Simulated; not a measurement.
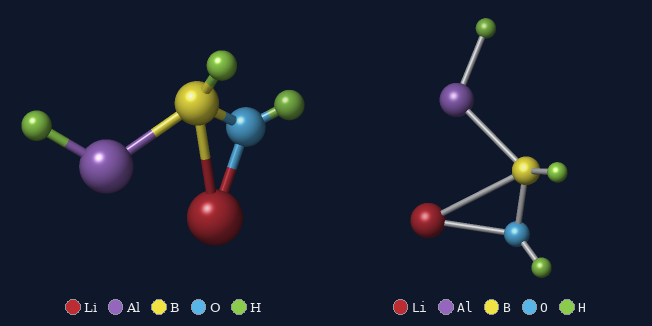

The picture comes from a calculation with the program.

Two views of one molecule.

Give the formula.

AlBH3LiO, 7 atoms: 1 aluminium, 1 boron, 3 hydrogen, 1 lithium and 1 oxygen.

Which point group does it belong to?

C1.

Cost: the PBE0-D4/def2-TZVP run behind this (7 atoms in its input) took 22 s on 2 threads of Arm Neoverse V2. The host was shared, so the time is rough. The program was a development build.
